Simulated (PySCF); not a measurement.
Geometry relaxation, with input and output: CH2AlCl (charge +1)

System: CH2AlCl, charge +1, multiplicity 2, SMILES [CH2+][Al][Cl].
Method: PBE0-D3(BJ)/def2-SVP geometry optimisation, gas phase (PySCF 2.14.0).

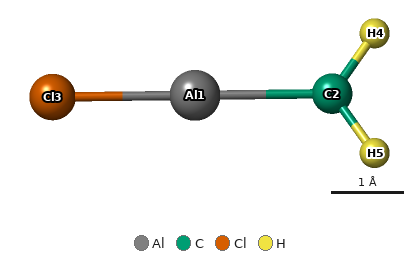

*The structure as given in the input (ball-and-stick view, seen at a tilt; atoms are numbered from 1 in the order of the input). Sticks mark near contacts.*

Bond lengths as drawn: Al–C 1.91 Å, Al–Cl 1.98 Å and C–H 1.09 Å.

### Input
```
{"job": {"xc": "PBE0", "basis": "def2-SVP", "d3": "d3bj", "grid": 1, "kind": "geom"}, "charge": 1, "multiplicity": 2}
Al     0.414451     1.140851    -0.207927
C      1.688284    -0.279015    -0.310802
Cl    -0.908542     2.615095    -0.101795
H      2.684870    -0.211041     0.129558
H      1.478979    -1.224413    -0.814904
```

The first line tells a small driver script what to run in PySCF; the rest is the geometry in Å.

Machine: 1 CPU thread, shared host.

Command:
```bash
OMP_NUM_THREADS=1 python <driver script> task.json out
```

### Log
```
step   0  E = -741.08309706  max force = 0.022358
step   1  E = -741.08219430  max force = 0.006382
step   2  E = -741.08308418  max force = 0.005133
step   3  E = -741.08366179  max force = 0.002370
step   4  E = -741.08415233  max force = 0.001067
step   5  E = -741.08419216  max force = 0.000744
step   6  E = -741.08419672  max force = 0.000403
optimisation converged
```

### Trajectory as extended XYZ (Å, eV, eV/Å), 7 frames, from step=0 to step=6
```
5
Properties=species:S:1:pos:R:3:forces:R:3 step=0 energy=-20165.89823
Al    0.4144    1.1408   -0.2079    1.0359  -1.1497  -0.0780
C     1.6883   -0.2790   -0.3108   -0.4986   0.5733   0.0530
Cl   -0.9085    2.6151   -0.1018   -0.5645   0.5979   0.0185
H     2.6849   -0.2110    0.1296    0.1946   0.1416   0.1449
H     1.4790   -1.2244   -0.8149   -0.1674  -0.1632  -0.1385
5
Properties=species:S:1:pos:R:3:forces:R:3 step=1 energy=-20165.87366
Al    0.7654    1.0430   -0.9226   -0.2211   0.1862   0.2824
C     1.4286   -0.2376    0.2752    0.2227  -0.2067  -0.3282
Cl   -0.2445    2.5605   -1.7910    0.1115  -0.0414  -0.1354
H     2.2621   -0.0246    0.9601   -0.1008   0.0044   0.0431
H     1.1520   -1.2968    0.1607   -0.0123   0.0576   0.1382
5
Properties=species:S:1:pos:R:3:forces:R:3 step=2 energy=-20165.89788
Al    0.7638    1.0550   -0.9156   -0.1085   0.0691   0.2640
C     1.4686   -0.2515    0.2328   -0.0244  -0.0707  -0.1357
Cl   -0.2335    2.5686   -1.8035    0.1017  -0.0361  -0.1116
H     2.2378   -0.0329    0.9853    0.0089   0.0355  -0.0226
H     1.1269   -1.2946    0.1835    0.0223   0.0022   0.0061
5
Properties=species:S:1:pos:R:3:forces:R:3 step=3 energy=-20165.91359
Al    0.7393    1.0678   -0.8720   -0.1218   0.0326   0.0903
C     1.4700   -0.2671    0.2197   -0.0288   0.0451  -0.0235
Cl   -0.2056    2.5724   -1.8267    0.0655  -0.0056  -0.0560
H     2.2290   -0.0179    0.9719    0.0551  -0.0519   0.0135
H     1.1309   -1.3105    0.1895    0.0300  -0.0202  -0.0243
5
Properties=species:S:1:pos:R:3:forces:R:3 step=4 energy=-20165.92694
Al    0.6891    1.0947   -0.8050   -0.0233  -0.0455   0.0189
C     1.4555   -0.2632    0.2324    0.0396   0.0549   0.0347
Cl   -0.1684    2.5678   -1.8804   -0.0157   0.0504  -0.0207
H     2.2448   -0.0424    0.9628    0.0309  -0.0079   0.0091
H     1.1426   -1.3123    0.1725   -0.0316  -0.0520  -0.0420
5
Properties=species:S:1:pos:R:3:forces:R:3 step=5 energy=-20165.92803
Al    0.6751    1.1015   -0.7874   -0.0003  -0.0281   0.0012
C     1.4518   -0.2589    0.2407    0.0383  -0.0137   0.0248
Cl   -0.1600    2.5648   -1.8962   -0.0130   0.0279  -0.0001
H     2.2536   -0.0526    0.9629   -0.0032   0.0083  -0.0043
H     1.1431   -1.3100    0.1623   -0.0217   0.0055  -0.0216
5
Properties=species:S:1:pos:R:3:forces:R:3 step=6 energy=-20165.92815
Al    0.6748    1.1011   -0.7868   -0.0010  -0.0064  -0.0051
C     1.4534   -0.2581    0.2421    0.0207  -0.0189   0.0096
Cl   -0.1610    2.5639   -1.8973   -0.0056   0.0120   0.0105
H     2.2553   -0.0543    0.9648   -0.0045   0.0062  -0.0049
H     1.1410   -1.3080    0.1596   -0.0097   0.0071  -0.0102
```

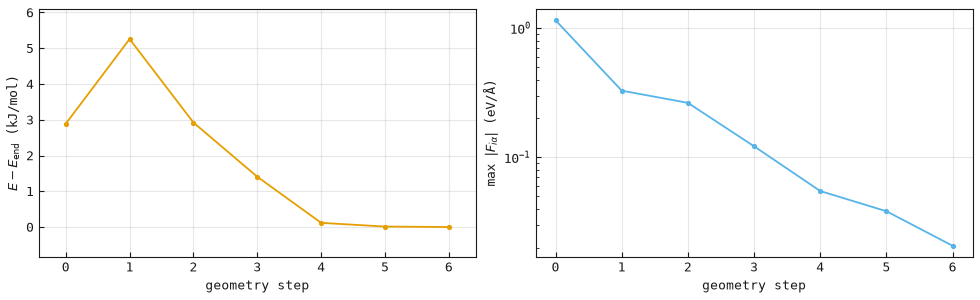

*Progress of the relaxation, step by step (steps are counted from 0).*

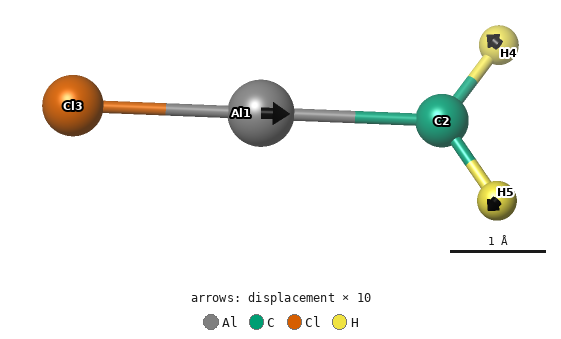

*The starting structure with the displacements as black arrows, magnified 10 times (ball-and-stick view, seen at a tilt). The two geometries are laid on each other by the best rigid fit.*

Al1 moves most after the best rigid fit: 0.031 Å. Largest moves by element: Al 0.031 Å, H 0.018 Å, C 0.005 Å, Cl 0.003 Å. Distances before and after: Al1–C2 1.910 → 1.874 Å, Al1–Cl3 1.984 → 2.018 Å, C2–H4 1.092 → 1.099 Å. Over 6 geometry steps the energy falls by 2.89 kJ/mol. Largest force component: 1.1 eV/Å at the start, 0.021 eV/Å at the end. (Atoms are counted from 1 in the order of the input.)

### Key numbers

```csv
quantity,value
outcome,converged
total energy,−741.084197 hartree
⟨S²⟩,0.753
point group,C2v
wall time,17 s
peak memory,0.37 GiB
```

Hardware used: one thread of Arm Neoverse N1. The machine was shared with other jobs.
